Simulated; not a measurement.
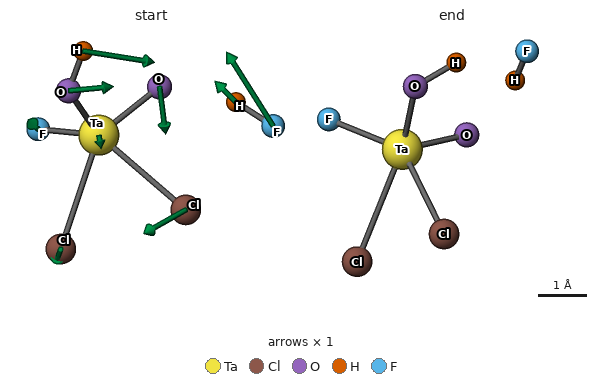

The structure of TaH2O2Cl2F2 (multiplicity 2) before (left) and after (right) a relaxation, at one scale. The green arrows give the displacements, at their true length.

A ball-and-stick model, seen from a free direction.

The run was meant to prepare an end point of a later path (reaction) calculation, from a guessed geometry; whether the relaxed structure still is that end point isn't judged here.

Computed with UKS PBE/def2-SVP.

The input:
```yaml
crystal:
  periodic: [false, false, false]
  atoms:
    - { symbol: Ta, position_ang: [-0.249208, 0.011258, 0.007455] }
    - { symbol: Cl, position_ang: [2.026244, -0.413111, -0.85862] }
    - { symbol: O, position_ang: [0.53055, 0.084109, 1.576055] }
    - { symbol: H, position_ang: [2.115495, -0.19271, 1.873565] }
    - { symbol: Cl, position_ang: [-0.012222, 0.414468, -2.513894] }
    - { symbol: F, position_ang: [-1.371165, 1.523881, 0.107862] }
    - { symbol: O, position_ang: [-1.307951, -1.550628, 0.067084] }
    - { symbol: H, position_ang: [-1.399369, -2.222278, 0.77017] }
    - { symbol: F, position_ang: [3.021627, -0.41579, 1.653424] }
magnetization:
  spin_polarized: true
  initial_magnetization: 1
basis:
  gaussian: { orbitals: def2-SVP }
hamiltonian:
  xc: pbe
relax:
  f_tol: 0.03
  max_steps: 50
```

Run as
```bash
dft run input.yaml --threads 4 --pin off --max-ram 5120MiB --backend cpu --events-out ev --progress --plain --runs-dir out
```

> Describe what moved and what it gained.

Over 20 accepted moves (21 points after the start) the energy falls by 38.8 kJ/mol. The largest force component goes from 0.43 to 0.023 eV/Å. The line search rejected the trial step at point 15 of the run, counted from 0. The largest move after the best rigid fit is that of F9, 1.98 Å. Largest moves by element: F 1.98 Å, H 1.70 Å, Cl 1.40 Å, O 1.12 Å, Ta 0.31 Å. Some distances before and after: Ta1–F9 3.686 → 3.355 Å, Ta1–H4 3.019 → 2.802 Å, Ta1–Cl2 2.471 → 2.509 Å, O7–H8 0.977 → 1.002 Å. Among the angles between lasting bonds that change: Cl5–Ta1–O7 102.3° → 141.9°, O3–Ta1–Cl5 146.3° → 111.7°, Cl2–Ta1–O7 112.7° → 91.1°.

Timing: the PBE/def2-SVP relaxation behind this (9 atoms in its input) took 93 s on 4 threads of Arm Neoverse V2, with a peak memory of 0.28 GiB. The host was shared, so the time is rough. The program was a development build.
